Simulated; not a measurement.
# 1T-BiSCl monolayer: electron bands

1T-BiSCl monolayer; a = 4.016 Å in the plane. The plot shows bands computed with PBE (a plane-wave cutoff of 420 eV and 12 × 12 × 1 k-points). Zero is the top of the valence band.

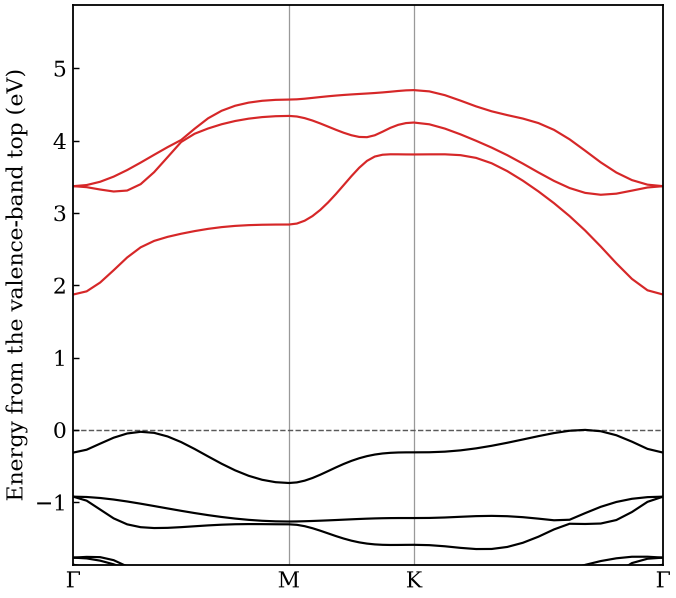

Along this path the valence-band top lies between Γ and K (about 31 % of the way from Γ) and the conduction-band bottom at Γ. That makes an indirect gap of 1.87 eV. Vertical transitions start at 2.19 eV, at Γ. The uppermost valence band stands alone and spans 0.7 eV. PBE as a rule gives too small a gap, so the measured one is probably larger. Spin–orbit coupling is left out.

| point | highest filled (eV) | lowest empty (eV) | difference (eV) |
| --- | --- | --- | --- |
| Γ | −0.31 | 1.87 | 2.19 |
| M | −0.73 | 2.84 | 3.58 |
| K | −0.31 | 3.81 | 4.12 |

Measured cost: 9.2 s on 2 threads of Arm Neoverse V2, shared host (SCF, bands and DOS, PBE-D3(BJ), BiSCl, 3 atoms, k-mesh 12×12×1, cutoff 420 eV).
